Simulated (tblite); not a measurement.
# C4H13NOSi2: geometry relaxation (part 1 of 4)

The run: geometry relaxation of C4H13NOSi2. Method and program: GFN2-xTB geometry optimisation, gas phase (tblite 0.8.0).

It belongs to a series of runs on one base structure; here: H on Si replaced by NMe2.

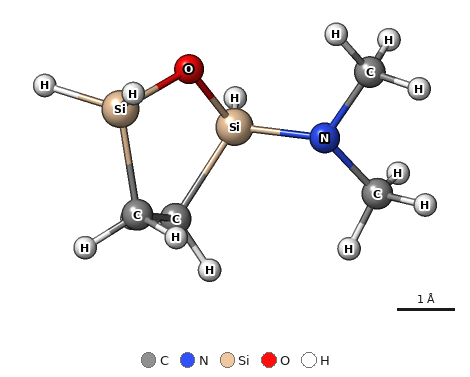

**Figure 1.** The starting structure (ball-and-stick view, seen at a tilt). Bond lengths as drawn: C–C 1.56 Å, C–H 1.09 to 1.10 Å, C–N 1.47 to 1.49 Å, C–Si 1.94 Å, H–Si 1.47 to 1.48 Å, N–Si 1.72 Å and O–Si 1.69 to 1.71 Å.

### The input
```
{"job": {"kind": "relax", "xc": "GFN2-xTB", "basis": "xTB"}, "charge": 0, "multiplicity": 1}
C      2.010000     1.336000    -0.802100
N      1.319100     0.264800    -0.075100
C      2.349400    -0.490900     0.691600
Si    -0.020200    -0.548600    -0.776300
C     -1.147100    -1.357000     0.585300
C     -2.200800    -0.290600     1.008600
Si    -2.536700     0.856000    -0.520600
O     -1.062900     0.647100    -1.356000
H      2.655000     1.921200    -0.137500
H      1.279200     2.051900    -1.217800
H      2.609600     0.942700    -1.623700
H      2.958800     0.182200     1.292300
H      1.876000    -1.184500     1.408000
H      2.999900    -1.061500     0.019100
H      0.417100    -1.488400    -1.817800
H     -0.576600    -1.722800     1.446400
H     -1.655600    -2.203500     0.116100
H     -1.780600     0.335900     1.804700
H     -3.116200    -0.751300     1.384300
H     -2.730300     2.267900    -0.108000
H     -3.656000     0.310400    -1.321900
```

The first line tells a small driver script what to run in tblite; the rest is the geometry in Å.

Run as:
```bash
OMP_NUM_THREADS=1 python <driver script> task.json out
```

### Log
```
step      E/eV     max force
  0    -700.45950    1.924
  1    -700.57809    0.937
  2    -700.63958    0.599
  3    -700.68040    0.534
  4    -700.70528    0.420
  5    -700.71886    0.283
  6    -700.73243    0.290
  7    -700.74604    0.320
  8    -700.75785    0.275
  9    -700.76573    0.176
 10    -700.77150    0.166
 11    -700.77696    0.195
 12    -700.78148    0.186
 13    -700.78445    0.101
 14    -700.78604    0.088
 15    -700.78707    0.084
 16    -700.78816    0.083
 17    -700.78934    0.078
 18    -700.79044    0.067
 19    -700.79144    0.074
 20    -700.79249    0.077
 21    -700.79372    0.081
 22    -700.79505    0.078
 23    -700.79621    0.065
 24    -700.79708    0.066
 25    -700.79780    0.064
 26    -700.79839    0.047
 27    -700.79885    0.045
 28    -700.79927    0.053
 29    -700.79972    0.072
 30    -700.80026    0.064
 31    -700.80080    0.052
 32    -700.80127    0.053
 33    -700.80170    0.055
 34    -700.80218    0.068
 35    -700.80272    0.059
 36    -700.80321    0.053
 37    -700.80361    0.048
 38    -700.80400    0.054
 39    -700.80452    0.069
 40    -700.80519    0.066
 41    -700.80579    0.052
 42    -700.80614    0.033
 43    -700.80634    0.028
 44    -700.80651    0.028
 45    -700.80672    0.034
 46    -700.80692    0.040
 47    -700.80709    0.034
 48    -700.80725    0.035
 49    -700.80742    0.036
 50    -700.80757    0.025
 51    -700.80768    0.023
 52    -700.80777    0.018
 53    -700.80787    0.021
 54    -700.80799    0.024
 55    -700.80809    0.025
 56    -700.80816    0.025
 57    -700.80821    0.021
 58    -700.80828    0.021
 59    -700.80835    0.015
 60    -700.80839    0.016
 61    -700.80842    0.014
 62    -700.80845    0.016
 63    -700.80850    0.016
 64    -700.80856    0.015
 65    -700.80861    0.017
 66    -700.80866    0.016
 67    -700.80872    0.021
 68    -700.80883    0.028
 69    -700.80897    0.030
 70    -700.80911    0.024
 71    -700.80922    0.023
 72    -700.80933    0.024
 73    -700.80945    0.026
 74    -700.80957    0.021
 75    -700.80967    0.020
 76    -700.80975    0.024
 77    -700.80986    0.026
 78    -700.81001    0.030
 79    -700.81016    0.021
 80    -700.81026    0.017
 81    -700.81032    0.017
 82    -700.81038    0.016
 83    -700.81045    0.017
 84    -700.81051    0.012
 85    -700.81054    0.012
 86    -700.81057    0.010
 87    -700.81060    0.013
 88    -700.81063    0.012
 89    -700.81066    0.013
 90    -700.81068    0.010
```

### Trajectory as extended XYZ (Å, eV, eV/Å), 39 of the 91 frames kept, from step=0 to step=90
```
21
Properties=species:S:1:pos:R:3:forces:R:3 step=0 energy=-700.45950
C     2.0100    1.3360   -0.8021   -0.7880   0.3250  -0.0360
N     1.3191    0.2648   -0.0751    1.7760   0.2610   0.6920
C     2.3494   -0.4909    0.6916   -1.0910  -0.1010  -0.0910
Si   -0.0202   -0.5486   -0.7763   -0.7790   0.4740   0.3350
C    -1.1471   -1.3570    0.5853    0.0900   0.7000  -0.3440
C    -2.2008   -0.2906    1.0086    0.3740   0.1050  -0.6040
Si   -2.5367    0.8560   -0.5206    0.9340  -0.4390  -0.0890
O    -1.0629    0.6471   -1.3560   -0.6880  -0.6940   1.0570
H     2.6550    1.9212   -0.1375   -0.0680  -0.2890   0.0580
H     1.2792    2.0519   -1.2178    0.1270  -0.5230   0.1090
H     2.6096    0.9427   -1.6237    0.1030  -0.0280  -0.0400
H     2.9588    0.1822    1.2923   -0.0330   0.2000  -0.1800
H     1.8760   -1.1845    1.4080    0.0170   0.2190  -0.5380
H     2.9999   -1.0615    0.0191   -0.0570   0.0570   0.0880
H     0.4171   -1.4884   -1.8178   -0.3360   0.1010  -0.1660
H    -0.5766   -1.7228    1.4464   -0.2680   0.0160  -0.1890
H    -1.6556   -2.2035    0.1161    0.0610   0.0640   0.2140
H    -1.7806    0.3359    1.8047   -0.1020  -0.2440  -0.0740
H    -3.1162   -0.7513    1.3843    0.1750  -0.0170   0.0750
H    -2.7303    2.2679   -0.1080    0.1950  -0.3790  -0.2870
H    -3.6560    0.3104   -1.3219    0.3570   0.1920   0.0110
21
Properties=species:S:1:pos:R:3:forces:R:3 step=2 energy=-700.63958
C     1.9967    1.3419   -0.8020    0.2350  -0.1450   0.0220
N     1.3551    0.2699   -0.0599   -0.4360   0.0920  -0.1420
C     2.3282   -0.4904    0.6888    0.3170   0.0580   0.0060
Si   -0.0314   -0.5295   -0.7599    0.4820   0.1300   0.3310
C    -1.1438   -1.3374    0.5747    0.0560   0.0280  -0.0440
C    -2.1918   -0.2873    0.9913   -0.0380   0.0100   0.0070
Si   -2.5104    0.8425   -0.5220   -0.1910  -0.0690   0.1590
O    -1.0849    0.6236   -1.3214    0.0100  -0.2590   0.2140
H     2.6520    1.9114   -0.1364   -0.0150  -0.0760   0.0400
H     1.2770    2.0366   -1.2161   -0.2900  -0.1490  -0.0430
H     2.6112    0.9438   -1.6231   -0.0250   0.0770   0.0560
H     2.9553    0.1862    1.2840   -0.0960   0.0180  -0.1400
H     1.8718   -1.1801    1.3914   -0.2790  -0.0630  -0.1730
H     2.9967   -1.0593    0.0238   -0.0660   0.0100   0.0860
H     0.4026   -1.4816   -1.8219   -0.4100   0.3400   0.0710
H    -0.5871   -1.7209    1.4382   -0.1880   0.0960  -0.1430
H    -1.6524   -2.1990    0.1243    0.0990   0.1760   0.0970
H    -1.7841    0.3270    1.8014   -0.0230  -0.1230  -0.0730
H    -3.1065   -0.7507    1.3851    0.2770   0.0280  -0.0800
H    -2.7220    2.2524   -0.1195    0.2260  -0.3280  -0.2500
H    -3.6410    0.3179   -1.3212    0.3550   0.1450   0.0000
21
Properties=species:S:1:pos:R:3:forces:R:3 step=5 energy=-700.71886
C     1.9998    1.3395   -0.8021   -0.0400   0.0600  -0.0120
N     1.3561    0.2822   -0.0545    0.0800   0.0300   0.0770
C     2.3304   -0.4865    0.6870   -0.0490  -0.0140   0.0130
Si   -0.0092   -0.5171   -0.7301   -0.1210  -0.1170  -0.0400
C    -1.1377   -1.3243    0.5685    0.0190  -0.0760   0.1340
C    -2.1864   -0.2867    0.9854    0.0370  -0.0570   0.1460
Si   -2.5120    0.8274   -0.5090    0.0830  -0.0760  -0.0190
O    -1.0894    0.5926   -1.2908    0.1030   0.1010  -0.1070
H     2.6501    1.9022   -0.1310    0.0060   0.0870   0.0140
H     1.2540    2.0120   -1.2173   -0.0690  -0.0830   0.0000
H     2.6125    0.9486   -1.6210    0.0370  -0.0190  -0.0390
H     2.9487    0.1936    1.2722    0.0400   0.0380   0.0890
H     1.8455   -1.1816    1.3663   -0.1180   0.0100  -0.0620
H     2.9920   -1.0593    0.0293    0.0300  -0.0340  -0.0710
H     0.3565   -1.4459   -1.8184   -0.2260   0.1620  -0.0500
H    -0.6054   -1.7129    1.4295    0.0640  -0.0200   0.2250
H    -1.6434   -2.1836    0.1314   -0.0010  -0.0030  -0.1540
H    -1.7849    0.3155    1.7969    0.0930   0.0890   0.1010
H    -3.0836   -0.7535    1.3807   -0.0810  -0.1660   0.0410
H    -2.6964    2.2228   -0.1467    0.1420   0.1460  -0.0660
H    -3.6064    0.3317   -1.3267   -0.0300  -0.0610  -0.2210
21
Properties=species:S:1:pos:R:3:forces:R:3 step=7 energy=-700.74604
C     2.0005    1.3421   -0.8032   -0.0820   0.0250   0.0180
N     1.3569    0.2896   -0.0481    0.1560  -0.0800   0.0120
C     2.3313   -0.4853    0.6873   -0.0840  -0.0240   0.0070
Si   -0.0052   -0.5211   -0.7186   -0.2140   0.2220   0.0860
C    -1.1332   -1.3271    0.5788    0.0330  -0.0270   0.1170
C    -2.1822   -0.2918    0.9975    0.0010  -0.0070   0.0180
Si   -2.5105    0.8158   -0.5038    0.2670  -0.0080  -0.1680
O    -1.0794    0.5883   -1.2888   -0.1110   0.1030   0.0640
H     2.6497    1.9066   -0.1276   -0.0730   0.0870  -0.0910
H     1.2362    1.9944   -1.2184    0.0430  -0.0050  -0.0040
H     2.6158    0.9497   -1.6227   -0.0150   0.0050   0.0310
H     2.9488    0.1992    1.2747   -0.0150  -0.1120   0.0710
H     1.8221   -1.1823    1.3503    0.0460   0.0590  -0.0220
H     2.9922   -1.0620    0.0260   -0.0310   0.0500   0.0110
H     0.3146   -1.4149   -1.8218   -0.0630  -0.1080  -0.2770
H    -0.6081   -1.7111    1.4456    0.0560  -0.1100   0.1850
H    -1.6388   -2.1762    0.1210    0.0240  -0.0330  -0.0530
H    -1.7771    0.3181    1.8036    0.0140   0.0210   0.0820
H    -3.0792   -0.7691    1.3820   -0.0480  -0.0960   0.1050
H    -2.6712    2.2213   -0.1656    0.1080   0.1080  -0.0390
H    -3.5919    0.3328   -1.3486   -0.0130  -0.0710  -0.1550
21
Properties=species:S:1:pos:R:3:forces:R:3 step=9 energy=-700.76573
C     1.9979    1.3443   -0.8031   -0.0280  -0.0290   0.0050
N     1.3615    0.2910   -0.0448   -0.0080  -0.0600  -0.0840
C     2.3301   -0.4856    0.6882   -0.0050  -0.0130  -0.0050
Si   -0.0101   -0.5148   -0.7060    0.0120   0.0820  -0.0250
C    -1.1276   -1.3326    0.5952    0.0330   0.0360   0.0340
C    -2.1801   -0.2965    1.0100   -0.0420   0.0280  -0.0690
Si   -2.5007    0.8080   -0.5077   -0.0340   0.0720  -0.0440
O    -1.0739    0.5931   -1.2870   -0.0390   0.0830   0.0630
H     2.6447    1.9167   -0.1306   -0.1020   0.0800  -0.1040
H     1.2236    1.9809   -1.2200    0.0510   0.0620  -0.0290
H     2.6171    0.9512   -1.6217   -0.0440   0.0250   0.0630
H     2.9478    0.1961    1.2818   -0.0420  -0.1620   0.0530
H     1.8054   -1.1804    1.3375    0.0940  -0.0050   0.0590
H     2.9906   -1.0614    0.0238   -0.0330   0.0550   0.0490
H     0.2755   -1.3942   -1.8399   -0.0370  -0.0560  -0.1350
H    -0.6071   -1.7168    1.4697   -0.0280  -0.1210   0.0140
H    -1.6326   -2.1715    0.1100    0.0900   0.0030   0.1120
H    -1.7706    0.3211    1.8138   -0.0980  -0.0750  -0.0030
H    -3.0775   -0.7869    1.3894    0.0630   0.0450   0.0950
H    -2.6435    2.2257   -0.1836    0.0800  -0.0290  -0.0420
H    -3.5794    0.3294   -1.3753    0.1160  -0.0220  -0.0080
21
Properties=species:S:1:pos:R:3:forces:R:3 step=12 energy=-700.78148
C     1.9915    1.3445   -0.8039   -0.0070   0.0290  -0.0370
N     1.3635    0.2858   -0.0508   -0.0750   0.0290   0.0120
C     2.3267   -0.4884    0.6885   -0.0020  -0.0250   0.0110
Si   -0.0143   -0.5074   -0.7059    0.0430  -0.1450  -0.1090
C    -1.1195   -1.3313    0.6091    0.0190   0.0330  -0.0630
C    -2.1825   -0.2974    1.0112    0.0160  -0.0220   0.0060
Si   -2.4991    0.8099   -0.5123   -0.0630  -0.0180   0.1140
O    -1.0710    0.6080   -1.2803    0.0880   0.0190   0.0210
H     2.6293    1.9350   -0.1435   -0.0320   0.0510   0.0330
H     1.2211    1.9803   -1.2256   -0.0390   0.0300  -0.0580
H     2.6142    0.9543   -1.6159    0.0280  -0.0060  -0.0430
H     2.9436    0.1762    1.2955    0.0010   0.0120   0.0510
H     1.8056   -1.1819    1.3381    0.0020  -0.0900   0.0490
H     2.9882   -1.0565    0.0262    0.0510  -0.0480  -0.0210
H     0.2446   -1.3852   -1.8653   -0.0550   0.0720   0.0700
H    -0.6099   -1.7341    1.4869   -0.0470   0.0400  -0.0880
H    -1.6174   -2.1692    0.1166    0.0410  -0.0210   0.0820
H    -1.7786    0.3157    1.8204   -0.0590   0.0120  -0.0200
H    -3.0707   -0.7933    1.4058    0.0140   0.0420  -0.0020
H    -2.6160    2.2289   -0.1996    0.0130   0.0250  -0.0080
H    -3.5583    0.3231   -1.3953    0.0630  -0.0190   0.0000
21
Properties=species:S:1:pos:R:3:forces:R:3 step=14 energy=-700.78604
C     1.9885    1.3462   -0.8062   -0.0160   0.0210  -0.0150
N     1.3613    0.2857   -0.0517    0.0150   0.0080   0.0360
C     2.3250   -0.4908    0.6892   -0.0030  -0.0230   0.0130
Si   -0.0131   -0.5107   -0.7100   -0.0120  -0.0060  -0.0020
C    -1.1153   -1.3281    0.6099   -0.0170  -0.0170  -0.0360
C    -2.1821   -0.2988    1.0113    0.0180  -0.0160   0.0310
Si   -2.5000    0.8090   -0.5078    0.0690  -0.0030   0.0200
O    -1.0665    0.6128   -1.2738    0.0200   0.0120   0.0440
H     2.6213    1.9439   -0.1463   -0.0350   0.0150   0.0290
H     1.2172    1.9806   -1.2313   -0.0270  -0.0120  -0.0470
H     2.6148    0.9554   -1.6160    0.0170   0.0070  -0.0240
H     2.9415    0.1698    1.3025   -0.0180   0.0230   0.0140
H     1.8053   -1.1875    1.3396    0.0070  -0.0500  -0.0120
H     2.9897   -1.0572    0.0265    0.0200  -0.0260   0.0010
H     0.2288   -1.3774   -1.8715   -0.0130  -0.0120  -0.0150
H    -0.6142   -1.7375    1.4874    0.0280   0.0770  -0.0310
H    -1.6095   -2.1695    0.1241   -0.0220  -0.0580   0.0020
H    -1.7850    0.3141    1.8215    0.0040   0.0590   0.0120
H    -3.0667   -0.7934    1.4115   -0.0370  -0.0130  -0.0260
H    -2.6044    2.2301   -0.2069   -0.0160   0.0410   0.0130
H    -3.5455    0.3202   -1.4027    0.0190  -0.0270  -0.0050
21
Properties=species:S:1:pos:R:3:forces:R:3 step=17 energy=-700.78934
C     1.9850    1.3488   -0.8091   -0.0060  -0.0330   0.0230
N     1.3609    0.2858   -0.0493    0.0210  -0.0380  -0.0360
C     2.3248   -0.4949    0.6910    0.0110   0.0120  -0.0110
Si   -0.0122   -0.5133   -0.7121    0.0070   0.0380   0.0410
C    -1.1156   -1.3291    0.6064   -0.0250  -0.0150   0.0270
C    -2.1808   -0.3007    1.0150   -0.0300   0.0340  -0.0240
Si   -2.4943    0.8098   -0.5025   -0.0080   0.0450  -0.0340
O    -1.0596    0.6187   -1.2649    0.0090   0.0360   0.0060
H     2.6105    1.9516   -0.1450   -0.0430  -0.0030  -0.0190
H     1.2113    1.9784   -1.2412    0.0040  -0.0560  -0.0030
H     2.6165    0.9580   -1.6178   -0.0170   0.0290   0.0460
H     2.9370    0.1678    1.3086   -0.0240  -0.0200  -0.0100
H     1.8064   -1.1979    1.3385    0.0120   0.0070  -0.0460
H     2.9928   -1.0604    0.0278   -0.0120   0.0250   0.0310
H     0.2172   -1.3746   -1.8778    0.0090  -0.0310  -0.0310
H    -0.6115   -1.7291    1.4840    0.0710   0.0260   0.0200
H    -1.6077   -2.1776    0.1294   -0.0260  -0.0120   0.0020
H    -1.7884    0.3202    1.8235    0.0160  -0.0250  -0.0060
H    -3.0685   -0.7948    1.4112    0.0030   0.0000  -0.0210
H    -2.5995    2.2354   -0.2096   -0.0190  -0.0180   0.0110
H    -3.5332    0.3149   -1.4066    0.0450  -0.0020   0.0340
21
Properties=species:S:1:pos:R:3:forces:R:3 step=19 energy=-700.79144
C     1.9814    1.3485   -0.8096   -0.0030  -0.0280   0.0170
N     1.3623    0.2824   -0.0502   -0.0210  -0.0400  -0.0450
C     2.3251   -0.4974    0.6916    0.0060   0.0120  -0.0170
Si   -0.0122   -0.5134   -0.7123   -0.0140  -0.0370  -0.0170
C    -1.1179   -1.3309    0.6054    0.0090   0.0200   0.0300
C    -2.1820   -0.2996    1.0157   -0.0130   0.0140  -0.0400
Si   -2.4900    0.8144   -0.5012   -0.0290   0.0210  -0.0060
O    -1.0536    0.6270   -1.2583    0.0290   0.0370  -0.0180
H     2.5989    1.9576   -0.1453   -0.0180   0.0060   0.0000
H     1.2080    1.9733   -1.2492   -0.0200  -0.0650   0.0190
H     2.6169    0.9618   -1.6159    0.0140   0.0080   0.0350
H     2.9321    0.1647    1.3130    0.0030  -0.0010   0.0040
H     1.8094   -1.2054    1.3352   -0.0190   0.0140  -0.0350
H     2.9949   -1.0610    0.0308    0.0240   0.0210  -0.0010
H     0.2114   -1.3763   -1.8845   -0.0010   0.0250   0.0410
H    -0.6035   -1.7206    1.4824    0.0330   0.0040   0.0120
H    -1.6087   -2.1853    0.1340   -0.0020   0.0460   0.0360
H    -1.7900    0.3231    1.8244    0.0090  -0.0700  -0.0230
H    -3.0706   -0.7953    1.4093    0.0160   0.0230  -0.0190
H    -2.5989    2.2393   -0.2094   -0.0220  -0.0120   0.0120
H    -3.5218    0.3102   -1.4065    0.0210   0.0040   0.0170
```

Run time: the GFN2-xTB geometry optimisation behind this (21 atoms in its input) took 2 s of wall time on one thread of Intel Xeon at 2.7 GHz, with a peak memory of 0.18 GiB. The host was shared with other jobs, which can slow a run.
